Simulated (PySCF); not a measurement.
**C₆H₉NO: runs on many settings**

Which settings matter for C₆H₉NO (`C[C@H]1CC/C1=N\C=O`)?

The runs use PySCF 2.14.0, with density-fitted response routines of our own; the level of theory stands in each step. All values are computed, except where a source is named. Atoms count from 0, in the outputs and in this text.

### Step 1. The molecule as given

17 atoms, charge 0, multiplicity 1; geometry from: GFN2-xTB.

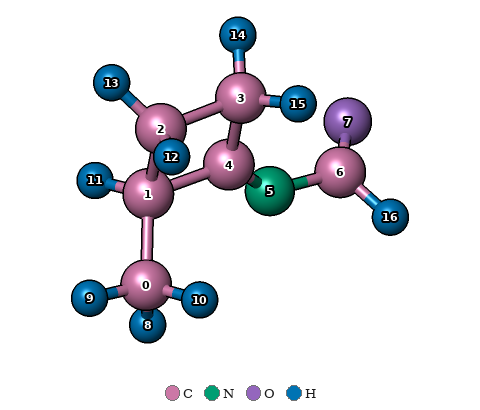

As it starts; carbon pink, nitrogen teal, oxygen purple, hydrogen blue, atoms numbered.

### Step 2. Nuclear shieldings: PBE0/pcSseg-1

Job settings and geometry (Å):

```
{"job": {"kind": "nmr", "xc": "PBE0", "basis": "pcSseg-1"}, "charge": 0, "multiplicity": 1}
C     -1.722496    -0.961481     0.658444
C     -0.958038    -0.229394    -0.433668
C     -1.022402     1.315891    -0.420559
C      0.509049     1.382312    -0.271504
C      0.527771    -0.121200    -0.225265
N      1.395592    -0.991547    -0.020405
C      2.723448    -1.066922     0.167337
O      3.568774    -1.098096    -0.688903
H     -1.466424    -2.017592     0.648111
H     -2.793770    -0.858243     0.501352
H     -1.471971    -0.554568     1.635517
H     -1.199866    -0.665441    -1.405198
H     -1.562368     1.716196     0.433939
H     -1.411783     1.763665    -1.331008
H      1.044016     1.791075    -1.127314
H      0.881437     1.865241     0.630878
H      2.952033    -1.257866     1.238336
```

With the program's defaults for keys left out, this is: GIAO PBE0/pcSseg-1 NMR shielding, non-relativistic, gas phase.

The run is started by

```console
> OMP_NUM_THREADS=1 python probes_run.py task.json out
```

One launch serves the whole session: the jobs run in the order shown.

The log of the run:

```text
coarse grid: 14248 points
cycle   1  E = -363.3179099694  dE =  1.370e+00  |g| = 8.399e-01  |ddm| = 3.757e+00
cycle   2  E = -362.7948975148  dE =  5.230e-01  |g| = 1.806e+00  |ddm| = 2.139e+00
cycle   3  E = -363.4511877370  dE = -6.563e-01  |g| = 2.395e-01  |ddm| = 1.700e+00
cycle   4  E = -363.4622593788  dE = -1.107e-02  |g| = 1.101e-01  |ddm| = 2.721e-01
cycle   5  E = -363.4643125213  dE = -2.053e-03  |g| = 4.253e-02  |ddm| = 8.804e-02
cycle   6  E = -363.4647084984  dE = -3.960e-04  |g| = 9.408e-03  |ddm| = 3.732e-02
cycle   7  E = -363.4647266869  dE = -1.819e-05  |g| = 3.010e-03  |ddm| = 8.724e-03
cycle   8  E = -363.4647287932  dE = -2.106e-06  |g| = 7.178e-04  |ddm| = 3.041e-03
final grid: 137800 points
cycle   9  E = -363.5224229512  dE = -2.691e-05  |g| = 1.236e-02  |ddm| = 3.547e-02
cycle  10  E = -363.5223524956  dE =  7.046e-05  |g| = 2.278e-02  |ddm| = 2.452e-02
cycle  11  E = -363.5224533730  dE = -1.009e-04  |g| = 3.030e-03  |ddm| = 1.679e-02
cycle  12  E = -363.5224553166  dE = -1.944e-06  |g| = 4.903e-04  |ddm| = 2.396e-03
cycle  13  E = -363.5224553597  dE = -4.308e-08  |g| = 2.107e-04  |ddm| = 5.261e-04
cycle  14  E = -363.5224553690  dE = -9.353e-09  |g| = 4.558e-05  |ddm| = 1.701e-04
cycle  15  E = -363.5224553694  dE = -4.202e-10  |g| = 1.131e-05  |ddm| = 4.285e-05
converged SCF energy = -363.5224553694

GIAO shielding tensors (ppm)
atom      isotropic    diamagn.    paramagn.     s11        s22        s33       span
  0 C      167.323     245.713     -78.390    153.454    163.855    184.660     31.206
  1 C      138.974     251.261    -112.288    116.743    142.941    157.237     40.494
  2 C      165.123     252.651     -87.528    145.170    168.050    182.148     36.978
  3 C      150.500     253.120    -102.619    125.742    154.915    170.845     45.103
  4 C       11.332     256.178    -244.846    -49.119    -46.280    129.396    178.516
  5 N     -117.049     334.614    -451.663   -317.308   -108.194     74.355    391.663
  6 C       21.972     246.310    -224.338    -73.669     51.227     88.358    162.027
  7 O     -155.559     395.506    -551.065   -574.440   -221.952    329.715    904.154
  8 H       30.154      29.574       0.579     25.555     27.870     37.036     11.482
  9 H       30.464      28.664       1.800     26.394     28.001     36.997     10.604
 10 H       30.708      30.459       0.249     27.251     29.388     35.484      8.232
 11 H       28.540      31.835      -3.295     25.424     27.913     32.284      6.860
 12 H       30.166      31.314      -1.148     27.389     28.575     34.535      7.146
 13 H       29.481      30.614      -1.133     26.496     26.835     35.113      8.617
 14 H       28.498      30.454      -1.956     24.684     27.252     33.557      8.873
 15 H       28.923      30.890      -1.967     25.289     27.259     34.221      8.932
 16 H       22.468      27.049      -4.582     19.999     22.778     24.625      4.626
```

Wall time 28 s (1 thread of Arm Neoverse V1, shared host); peak memory 0.9 GiB.

Shifts follow as δ = σ(reference) − σ, with reference shieldings (ppm) from runs at the same level and on the same kind of geometry: 1H TMS 31.72, 13C TMS 186.9, 15N NH3 267.7, 17O H2O 336.1. The references are single molecules in the gas phase, so shifts against H2O, NH3, PH3, H3PO4 or CFCl3 are not on the usual liquid scales and can be off by tens of ppm. Atoms listed in one row are averaged.

```tsv
atoms	environment	σ (ppm)	δ (ppm)	δ scaled to CDCl3
C4	C=N carbon	11.3	175.6	169.5
C6	amide carbonyl carbon	22.0	165.0	159.1
C1	sp3 CH in a ring	139.0	48.0	44.9
C3	sp3 CH2 in a ring	150.5	36.4	33.6
C2	sp3 CH2 in a ring	165.1	21.8	19.4
C0	methyl carbon	167.3	19.6	17.2
H16	hydrogen on an amide carbonyl carbon	22.47	9.25	8.83
H14	hydrogen on an sp3 CH2 in a ring	28.50	3.22	3.14
H11	hydrogen on an sp3 CH in a ring	28.54	3.18	3.10
H15	hydrogen on an sp3 CH2 in a ring	28.92	2.79	2.74
H13	hydrogen on an sp3 CH2 in a ring	29.48	2.24	2.21
H12	hydrogen on an sp3 CH2 in a ring	30.17	1.55	1.57
H8, H9, H10	hydrogen on a methyl carbon	30.44	1.28	1.31
N5	imine nitrogen	-117.0	384.8	–
O7	amide-type carbonyl oxygen	-155.6	491.6	–
```

The scaled column applies a straight-line fit of computed shieldings to shifts measured in CDCl3 (root-mean-square error 0.16 ppm for H, 1.9 ppm for C).

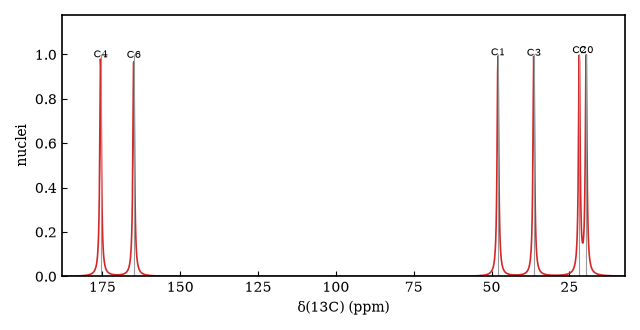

13C lines at the computed shifts, without couplings. Lines are broadened to a width of 0.62 ppm (Lorentzian).

Charges from the same density, by scheme (e):

```tsv
atoms	Mulliken	IAO	Hirshfeld	ESP fit
C0	-0.19	-0.42	-0.11	-0.48
C1	-0.31	-0.13	-0.02	0.12
C2	-0.16	-0.27	-0.07	-0.25
C3	-0.17	-0.32	-0.07	-0.17
C4	0.15	0.22	0.12	0.42
N5	-0.43	-0.26	-0.13	-0.52
C6	0.36	0.32	0.13	0.52
O7	-0.39	-0.45	-0.28	-0.49
```

IAO charges:

C0 -0.42; C1 -0.13; C2 -0.27; C3 -0.32; C4 0.22; N5 -0.26; C6 0.32; O7 -0.45; H8 0.15; H9 0.15; H10 0.14; H11 0.16; H12 0.14; H13 0.14; H14 0.17; H15 0.16; H16 0.10

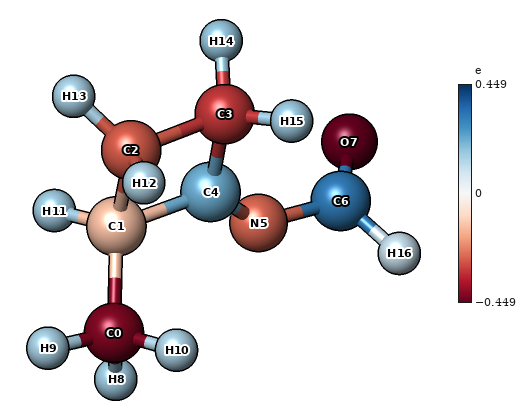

IAO charges, as colours on the atoms.

Mayer bond orders: C0–C1 1.03, C1–C2 1.00, C2–C3 1.05, C3–C4 1.03, C4–N5 1.84, N5–C6 1.13, C6–O7 1.98, C4–C1 0.96.

Ring of atoms C1, C2, C3, C4: NICS(0) 4.9, NICS(1) -0.7, NICS(1)zz 1.4 ppm (means of both faces). The ring holds saturated atoms, so no π current runs round it: these values come from its σ bonds, any local π bonds and neighbouring rings, and say nothing of aromaticity.

### Step 3. Ultraviolet spectrum: PBE0/def2-SVPD

Same as in step 2 but for these lines:

```diff
@@ -1,2 +1,2 @@
-{"job": {"kind": "nmr", "xc": "PBE0", "basis": "pcSseg-1"}, "charge": 0, "multiplicity": 1}
+{"job": {"kind": "uv", "xc": "PBE0", "basis": "def2-SVPD", "nstates": 6, "ntriplets": 2}, "charge": 0, "multiplicity": 1}
 C     -1.722496    -0.961481     0.658444
```

Method: TDDFT PBE0/def2-SVPD, vertical, gas phase, core orbitals frozen in the response.

The log of the run:

```text
coarse grid: 14248 points
cycle   1  E = -363.1262553908  dE =  1.295e+00  |g| = 8.028e-01  |ddm| = 6.347e+00
cycle   2  E = -362.6050326335  dE =  5.212e-01  |g| = 1.776e+00  |ddm| = 4.226e+00
cycle   3  E = -363.2551657075  dE = -6.501e-01  |g| = 2.222e-01  |ddm| = 3.197e+00
cycle   4  E = -363.2648373320  dE = -9.672e-03  |g| = 1.030e-01  |ddm| = 6.001e-01
cycle   5  E = -363.2667254805  dE = -1.888e-03  |g| = 3.971e-02  |ddm| = 2.492e-01
cycle   6  E = -363.2670839860  dE = -3.585e-04  |g| = 7.801e-03  |ddm| = 8.272e-02
cycle   7  E = -363.2670966512  dE = -1.267e-05  |g| = 2.790e-03  |ddm| = 1.727e-02
cycle   8  E = -363.2670985394  dE = -1.888e-06  |g| = 6.135e-04  |ddm| = 5.444e-03
final grid: 137800 points
cycle   9  E = -363.3236171022  dE = -3.088e-05  |g| = 1.147e-02  |ddm| = 1.552e-01
cycle  10  E = -363.3235536655  dE =  6.344e-05  |g| = 2.111e-02  |ddm| = 4.033e-02
cycle  11  E = -363.3236444953  dE = -9.083e-05  |g| = 2.897e-03  |ddm| = 2.571e-02
cycle  12  E = -363.3236463377  dE = -1.842e-06  |g| = 4.542e-04  |ddm| = 4.031e-03
cycle  13  E = -363.3236463762  dE = -3.847e-08  |g| = 2.000e-04  |ddm| = 1.427e-03
cycle  14  E = -363.3236463848  dE = -8.687e-09  |g| = 4.422e-05  |ddm| = 4.894e-04
cycle  15  E = -363.3236463853  dE = -4.153e-10  |g| = 1.121e-05  |ddm| = 1.132e-04
converged SCF energy = -363.3236463853

Static polarisability (au): isotropic 82.104, principal 64.368 75.727 106.216

Singlet excitations
state   eV       nm        f      main configurations
  1   4.5447    272.8   0.00312   H->L 0.91
  2   5.1984    238.5   0.00747   H->L+1 0.55, H-1->L 0.21, H-1->L+1 0.19
  3   5.6039    221.2   0.00679   H-1->L 0.71, H->L+1 0.11, H-1->L+1 0.08
  4   6.7514    183.6   0.11543   H-1->L+1 0.50, H->L+1 0.28, H->L+2 0.15
  5   6.9112    179.4   0.08460   H->L+2 0.72, H-1->L+1 0.17
  6   7.0684    175.4   0.03363   H-3->L 0.84, H-2->L 0.12

Triplet excitations (Tamm-Dancoff, eV): 4.0792 4.5472
```

Wall time 45 s (1 thread of Arm Neoverse V1, shared host); peak memory 0.96 GiB.

Frontier orbitals and where they lie:

```tsv
orbital	eV	atoms
HOMO−3	-9.53	C2 24 %, C1 19 %, C3 15 %
HOMO−2	-9.01	N5 34 %, C4 16 %, C1 8 %
HOMO−1	-7.95	O7 46 %, N5 22 %, C6 12 %
HOMO	-7.23	O7 42 %, N5 23 %, C6 11 %
LUMO	-0.99	C4 31 %, N5 26 %, C3 8 %
LUMO+1	0.03	C6 35 %, O7 26 %, N5 15 %
LUMO+2	0.60	C2 15 %, C3 13 %, C0 10 %
```

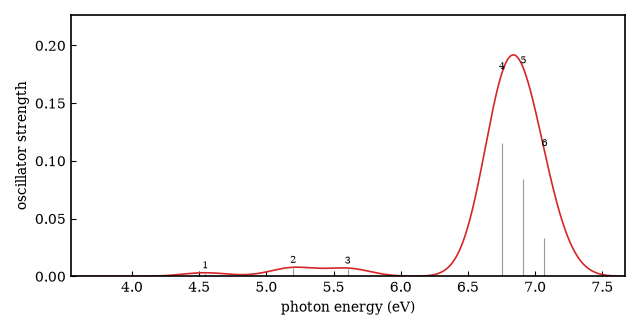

Absorption spectrum from the 6 singlet states computed; above the last one it falls off for lack of states. Lines are broadened to a width of 0.40 eV (Gaussian).

Ground-state properties from the same run:

```tsv
property	computed
dipole moment (D)	4.91
polarisability (Å³)	12.17
HOMO–LUMO gap (eV)	6.24
−ε(HOMO) (eV)	7.23
```

### Step 4. Shielding tensors: BP86/pcSseg-1

Same as in step 3 but for these lines:

```diff
@@ -1,2 +1,2 @@
-{"job": {"kind": "uv", "xc": "PBE0", "basis": "def2-SVPD", "nstates": 6, "ntriplets": 2}, "charge": 0, "multiplicity": 1}
+{"job": {"kind": "nmr", "xc": "BP86", "basis": "pcSseg-1", "pop": false}, "charge": 0, "multiplicity": 1}
 C     -1.722496    -0.961481     0.658444
```

With the program's defaults for keys left out, this is: GIAO BP86/pcSseg-1 NMR shielding, non-relativistic, gas phase.

The log of the run:

```text
coarse grid: 14248 points
cycle   1  E = -363.6720261919  dE =  1.129e+00  |g| = 9.757e-01  |ddm| = 3.832e+00
cycle   2  E = -360.9425084693  dE =  2.730e+00  |g| = 3.015e+00  |ddm| = 3.560e+00
cycle   3  E = -363.5876557291  dE = -2.645e+00  |g| = 1.035e+00  |ddm| = 3.491e+00
cycle   4  E = -363.8633683207  dE = -2.757e-01  |g| = 1.851e-01  |ddm| = 9.525e-01
cycle   5  E = -363.8575133440  dE =  5.855e-03  |g| = 2.540e-01  |ddm| = 3.271e-01
cycle   6  E = -363.8705999947  dE = -1.309e-02  |g| = 7.558e-02  |ddm| = 2.162e-01
cycle   7  E = -363.8718062515  dE = -1.206e-03  |g| = 2.493e-02  |ddm| = 7.506e-02
cycle   8  E = -363.8719451045  dE = -1.389e-04  |g| = 4.087e-03  |ddm| = 1.888e-02
cycle   9  E = -363.8719485455  dE = -3.441e-06  |g| = 1.671e-03  |ddm| = 6.115e-03
final grid: 137800 points
cycle  10  E = -363.9521957656  dE = -6.214e-05  |g| = 6.846e-03  |ddm| = 4.326e-02
cycle  11  E = -363.9521516229  dE =  4.414e-05  |g| = 1.579e-02  |ddm| = 1.762e-02
cycle  12  E = -363.9522028575  dE = -5.123e-05  |g| = 4.061e-03  |ddm| = 1.415e-02
cycle  13  E = -363.9522063148  dE = -3.457e-06  |g| = 6.082e-04  |ddm| = 3.095e-03
cycle  14  E = -363.9522063753  dE = -6.053e-08  |g| = 4.313e-04  |ddm| = 9.121e-04
cycle  15  E = -363.9522064159  dE = -4.062e-08  |g| = 7.925e-05  |ddm| = 3.330e-04
cycle  16  E = -363.9522064172  dE = -1.313e-09  |g| = 2.466e-05  |ddm| = 7.613e-05
cycle  17  E = -363.9522064174  dE = -1.193e-10  |g| = 7.817e-06  |ddm| = 2.012e-05
converged SCF energy = -363.9522064174

GIAO shielding tensors (ppm)
atom      isotropic    diamagn.    paramagn.     s11        s22        s33       span
  0 C      161.815     246.056     -84.241    146.982    158.067    180.397     33.416
  1 C      132.112     252.031    -119.919    110.235    136.159    149.941     39.706
  2 C      159.364     253.022     -93.658    138.759    162.599    176.734     37.975
  3 C      144.373     254.064    -109.691    118.838    149.755    164.524     45.686
  4 C        8.945     256.970    -248.025    -51.658    -44.740    123.232    174.891
  5 N     -118.024     334.174    -452.199   -305.351   -109.979     61.257    366.607
  6 C       21.422     247.014    -225.593    -69.196     53.079     80.381    149.577
  7 O     -146.282     395.706    -541.987   -556.725   -201.679    319.559    876.285
  8 H       30.145      29.755       0.390     25.744     27.980     36.712     10.968
  9 H       30.445      28.624       1.820     26.606     28.110     36.619     10.013
 10 H       30.695      30.828      -0.133     27.475     29.455     35.156      7.681
 11 H       28.471      31.940      -3.470     25.521     28.040     31.851      6.330
 12 H       30.191      31.423      -1.232     27.638     28.750     34.183      6.545
 13 H       29.484      30.501      -1.017     26.712     27.032     34.708      7.997
 14 H       28.403      30.560      -2.157     24.791     27.263     33.154      8.364
 15 H       28.812      31.131      -2.318     25.353     27.199     33.885      8.532
 16 H       22.297      27.293      -4.996     19.749     22.494     24.648      4.900
```

Wall time 38 s (1 thread of Arm Neoverse V1, shared host); peak memory 0.69 GiB.

Key values: δ C4 173.4, C6 160.9, C1 50.2, C3 37.9, H16 9.41, H14 3.30 ppm.

### Step 5. Shielding tensors: PBE0/def2-SVP

Same as in step 4 but for these lines:

```diff
@@ -1,2 +1,2 @@
-{"job": {"kind": "nmr", "xc": "BP86", "basis": "pcSseg-1", "pop": false}, "charge": 0, "multiplicity": 1}
+{"job": {"kind": "nmr", "xc": "PBE0", "basis": "def2-SVP", "pop": true}, "charge": 0, "multiplicity": 1}
 C     -1.722496    -0.961481     0.658444
```

With the program's defaults for keys left out, this is: GIAO PBE0/def2-SVP NMR shielding, non-relativistic, gas phase.

The log of the run:

```text
coarse grid: 14248 points
cycle   1  E = -363.0945396351  dE =  1.314e+00  |g| = 8.307e-01  |ddm| = 4.495e+00
cycle   2  E = -362.5149943482  dE =  5.795e-01  |g| = 1.850e+00  |ddm| = 2.860e+00
cycle   3  E = -363.2308900584  dE = -7.159e-01  |g| = 2.316e-01  |ddm| = 2.267e+00
cycle   4  E = -363.2413147420  dE = -1.042e-02  |g| = 1.157e-01  |ddm| = 3.568e-01
cycle   5  E = -363.2437550449  dE = -2.440e-03  |g| = 4.304e-02  |ddm| = 1.193e-01
cycle   6  E = -363.2441789872  dE = -4.239e-04  |g| = 9.067e-03  |ddm| = 4.948e-02
cycle   7  E = -363.2441963828  dE = -1.740e-05  |g| = 2.994e-03  |ddm| = 1.108e-02
cycle   8  E = -363.2441985492  dE = -2.166e-06  |g| = 7.347e-04  |ddm| = 3.934e-03
final grid: 137800 points
cycle   9  E = -363.3007664711  dE = -2.168e-05  |g| = 1.157e-02  |ddm| = 4.207e-02
cycle  10  E = -363.3007033530  dE =  6.312e-05  |g| = 2.109e-02  |ddm| = 2.990e-02
cycle  11  E = -363.3007947685  dE = -9.142e-05  |g| = 2.894e-03  |ddm| = 2.042e-02
cycle  12  E = -363.3007966252  dE = -1.857e-06  |g| = 4.717e-04  |ddm| = 2.973e-03
cycle  13  E = -363.3007966697  dE = -4.448e-08  |g| = 1.616e-04  |ddm| = 6.448e-04
cycle  14  E = -363.3007966753  dE = -5.682e-09  |g| = 4.122e-05  |ddm| = 1.837e-04
cycle  15  E = -363.3007966757  dE = -3.652e-10  |g| = 9.417e-06  |ddm| = 6.039e-05
converged SCF energy = -363.3007966757

GIAO shielding tensors (ppm)
atom      isotropic    diamagn.    paramagn.     s11        s22        s33       span
  0 C      177.632     244.202     -66.570    165.155    174.559    193.183     28.028
  1 C      153.155     254.916    -101.761    132.150    157.618    169.697     37.547
  2 C      177.053     257.035     -79.982    157.578    179.065    194.515     36.938
  3 C      164.268     255.293     -91.025    140.913    168.774    183.118     42.205
  4 C       28.821     262.537    -233.716    -33.128    -23.353    142.945    176.073
  5 N      -85.346     326.007    -411.353   -282.676    -72.942     99.580    382.256
  6 C       40.887     252.805    -211.918    -46.611     63.740    105.531    152.142
  7 O     -114.859     389.662    -504.521   -527.562   -177.463    360.447    888.008
  8 H       30.473      30.211       0.262     25.922     28.198     37.299     11.378
  9 H       30.739      28.751       1.987     26.710     28.357     37.149     10.439
 10 H       30.884      31.831      -0.947     27.337     29.679     35.635      8.297
 11 H       28.851      32.668      -3.817     25.575     28.226     32.751      7.177
 12 H       30.420      32.541      -2.121     27.617     28.883     34.759      7.143
 13 H       29.821      30.624      -0.803     26.833     27.198     35.433      8.600
 14 H       28.911      30.945      -2.034     25.101     27.634     33.998      8.896
 15 H       29.268      32.045      -2.777     25.614     27.559     34.630      9.016
 16 H       22.884      28.219      -5.335     20.580     23.156     24.915      4.335
```

It took 19 s on 1 thread of Arm Neoverse V1, shared host; peak memory 0.75 GiB.

This run: δ C4 167.3, C6 155.3, C1 43.0, C3 31.9, H16 8.92, H11 2.96 ppm.

(Continued in part 2 of 2.)
